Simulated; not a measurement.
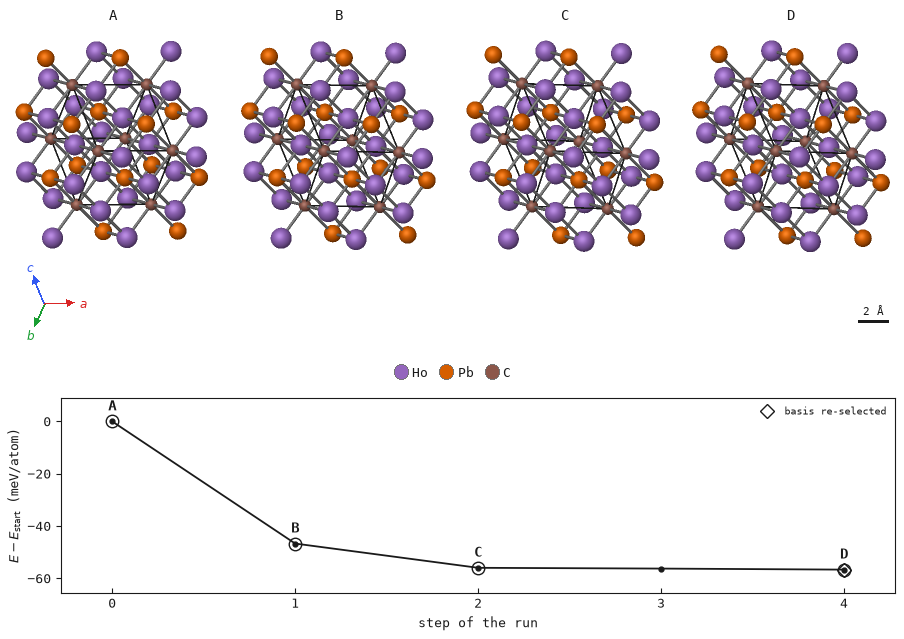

Frames of a relaxation of crystalline Ho2PbC (a generated structure, set up in I4/mmm) (coarse preliminary run), marked on the history of the run. A ball-and-stick model of the cell of the calculation, seen from a free direction.

The calculation used DFT PBE, scalar-relativistic, plane waves, PAW; 4f electrons in the core of a trivalent norm-conserving potential. (plane-wave cutoff 690 eV; k-point mesh 4 × 4 × 4; occupations gaussian; smearing width 0.1 eV; no spin polarisation; cell and atoms relaxed; force threshold 0.04 eV/Å; at most 70 steps)

What happens along the run?

The atoms keep their places relative to the cell (all moves are under 0.005 Å). The drawn cell changes as follows: a = b = c 5.101 → 5.200 Å (+1.9 %), α 110.4° → 113.5°, β 110.4° → 113.5°, γ 107.6° → 101.7°; the volume changes by +4.5 %. Among the contacts that change: C–Pb 3.011 → 3.283 Å, Ho–Ho 3.011 → 3.283 Å, C–Ho 2.912 → 2.851 Å, Ho–Pb 2.912 → 2.851 Å. The space group stays I4/mmm (No. 139). The energy falls by 56.6 meV per atom in 3 accepted moves (4 points after the start). All forces vanish by symmetry, so only the cell relaxes. The pressure goes from 0.43 to −0.03 GPa. The SCF was repeated once at an unchanged geometry on a basis and grid sized afresh for the cell, which shifted the energy by 0.4 meV per atom at most. From step 0 to 1: volume +1.0 %, energy −46.7 meV per atom. From step 1 to 2: volume +2.5 %, energy −9.3 meV per atom. From step 2 to 4: volume +0.9 %, energy −0.7 meV per atom.

```json
{"step": "0", "E − E(0), meV/atom": "0.00", "pressure, GPa": "0.43", "volume, Å³/atom": "25.527", "note": ""}
{"step": "1", "E − E(0), meV/atom": "-46.68", "pressure, GPa": "0.71", "volume, Å³/atom": "25.794", "note": ""}
{"step": "2", "E − E(0), meV/atom": "-55.94", "pressure, GPa": "0.27", "volume, Å³/atom": "26.449", "note": ""}
{"step": "3", "E − E(0), meV/atom": "-56.24", "pressure, GPa": "-0.06", "volume, Å³/atom": "26.689", "note": ""}
{"step": "4", "E − E(0), meV/atom": "-56.64", "pressure, GPa": "-0.03", "volume, Å³/atom": "26.689", "note": "same geometry, new basis"}
```

Time and hardware: the PBE cell relaxation behind this (4 atoms in its input) took 57 s (wall time) on one thread of Intel Xeon at 2.5 GHz (Skylake/Cascade Lake), with a peak memory of 0.45 GiB. The command was `dft run input.yaml --threads 1 --pin off --max-ram 2560MiB --backend cpu --events-out ev --progress --plain --runs-dir out`. The host was shared with other jobs. The program was a development build.
